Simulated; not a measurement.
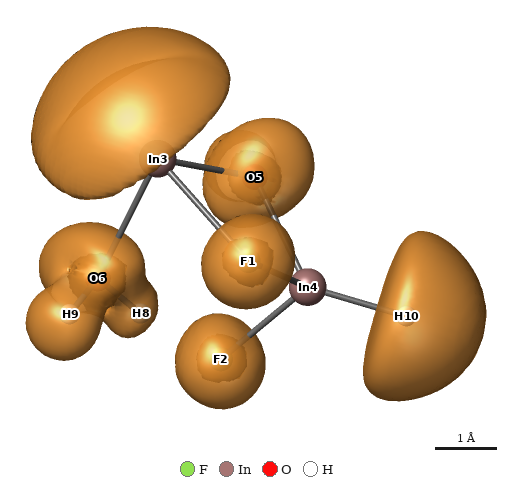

Figure 1: F2H4In2O2. Isosurface of the electron localisation function at 0.75 (orange), seen across its widest extent. Core shells and regions of very low density are left out.

Geometry: PBE0-D4/def2-SVP; core potentials replace the inner electrons of In.

These are results of isolated molecule in a Gaussian basis; Kohn-Sham density functional theory, functional PBE0, not measurements.

Input

```
crystal:
  periodic: [false, false, false]
  atoms:
    - {symbol: F, position_ang: [1.090917, -0.553893, -1.655438]}
    - {symbol: F, position_ang: [0.422452, -3.417137, -0.783285]}
    - {symbol: In, position_ang: [0.331909, 0.393950, 0.332831]}
    - {symbol: In, position_ang: [-0.306515, -2.015924, -2.048986]}
    - {symbol: O, position_ang: [-1.357596, -0.933692, -0.613792]}
    - {symbol: O, position_ang: [1.096232, -1.829569, 1.104236]}
    - {symbol: H, position_ang: [-2.002831, -1.397507, -0.067807]}
    - {symbol: H, position_ang: [0.839170, -2.551090, 0.466751]}
    - {symbol: H, position_ang: [2.055747, -1.897805, 1.170878]}
    - {symbol: H, position_ang: [-0.743977, -2.436618, -3.630936]}
basis:
  gaussian:
    orbitals: def2-SVPD
hamiltonian:
  xc: pbe0
output: {forces: true, orbitals: {seedname: orbitals}}
```

Run with:

```sh
dft run input.yaml --threads 2 --pin off --max-ram 6090MiB --events-out events.jsonl --progress --plain --runs-dir runs
```

Describe the localisation domains.

The surface consists of one region around a hydrogen nucleus, one lobe on In, pointing away from the bonds (lone pairs), two regions wrapped around F (the valence shell of each) and two joined regions spread over several atoms (H, O), in which their bonds and any lone pairs are merged.

Values along some short contacts:
In–F (2.02 Å): the ELF peaks at about 0.85 in the valence shell of F, 0.5 Å from its nucleus, and drops to about 0.10 between the two atoms. In–O (2.08 Å): the ELF peaks at about 0.85 in the valence shell of O, 0.6 Å from its nucleus, and drops to about 0.10 between the two atoms.

Timing: the run behind this (10 atoms in its input) took 11 s (wall time) on 2 threads of Arm Neoverse V2. The host was shared, so the time is rough. The program was a development build.
